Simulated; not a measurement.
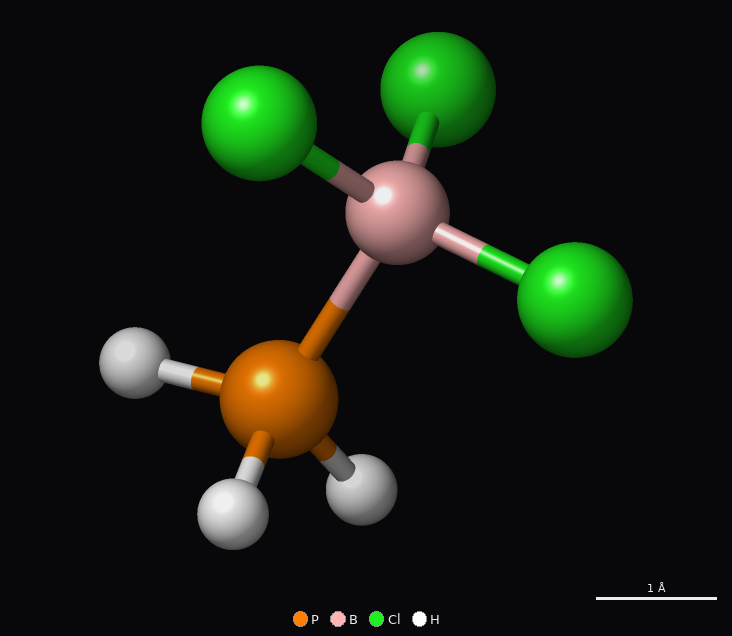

The picture shows the input geometry.

The calculation was set up as follows.

```yaml
crystal:
  periodic: [false, false, false]
  atoms:
    - {symbol: P, position_ang: [-0.528712, -0.262046, 0.714583]}
    - {symbol: B, position_ang: [0.619655, 0.279090, -0.818732]}
    - {symbol: Cl, position_ang: [2.307533, 0.291533, -0.129659]}
    - {symbol: Cl, position_ang: [0.331950, -1.014906, -2.070408]}
    - {symbol: Cl, position_ang: [-0.009649, 1.925360, -1.286338]}
    - {symbol: H, position_ang: [-0.484565, 0.591229, 1.829720]}
    - {symbol: H, position_ang: [-0.240715, -1.520519, 1.268622]}
    - {symbol: H, position_ang: [-1.903098, -0.346843, 0.436311]}
basis:
  gaussian: {orbitals: def2-SVP}
hamiltonian: {xc: {name: revPBE}}
md: {timestep: 0.5 fs, n_steps: 30, ensemble: nvt_nose_hoover, temperature: 1000, initial_velocities: maxwell_boltzmann, seed: 72}
```

Command:

```sh
dft run in.yaml --threads 4 --pin off --events-out ev --progress --plain --max-ram 10444MiB
```

What the program printed (its end):

```
mean field -47560.70562771 eV, -1747.8236940144 hartree, gradient 3.7e-5 eV, S^2 0.000000; 1 other end points of the search recorded, 0 dependent functions left out
the calculation of the forces begins
reference -47560.70566609 eV, -1747.8236954247 hartree; 37, 37 occupied and 64, 64 virtual orbitals, 1120 factors
md step    30: t =    15.00 fs  T =   786.1 K  F+E_penalty+E_count = -47560.70562771 eV  E_kin = 0.609653 eV  conserved = -47560.09968922 eV  (26 SCF iters)
Total energy: -47560.70566609 eV, -1747.8236954247 hartree
Atom 0 at    -0.585878    -0.303804     0.761007 Å, force    -0.673661     1.718205    -0.708679 eV/Å
Atom 1 at     0.607285     0.229770    -0.760363 Å, force     0.172603     0.243520    -1.332985 eV/Å
Atom 2 at     2.324591     0.345600    -0.157015 Å, force     0.161290    -0.344500     0.357093 eV/Å
Atom 3 at     0.335309    -1.036718    -2.105998 Å, force    -0.002401     0.062488     0.299743 eV/Å
Atom 4 at     0.029199     1.935765    -1.289238 Å, force    -0.290576    -0.362819     0.338146 eV/Å
Atom 5 at    -0.250414     0.546920     1.819830 Å, force    -0.021599     0.287687     0.600677 eV/Å
Atom 6 at    -0.572888    -1.525363     1.385858 Å, force     0.029374    -1.258264     0.405161 eV/Å
Atom 7 at    -2.000115     0.014077     0.592192 Å, force     0.624970    -0.346317     0.040843 eV/Å
Dipole moment:    -0.703355    -0.352809     0.994881 e Å
```

Self-consistency was reached.

The calculation behind this (8 atoms in its input) needed 30 s on 4 threads of Arm Neoverse V2. The host was shared, so the time is rough. The program was a development build.
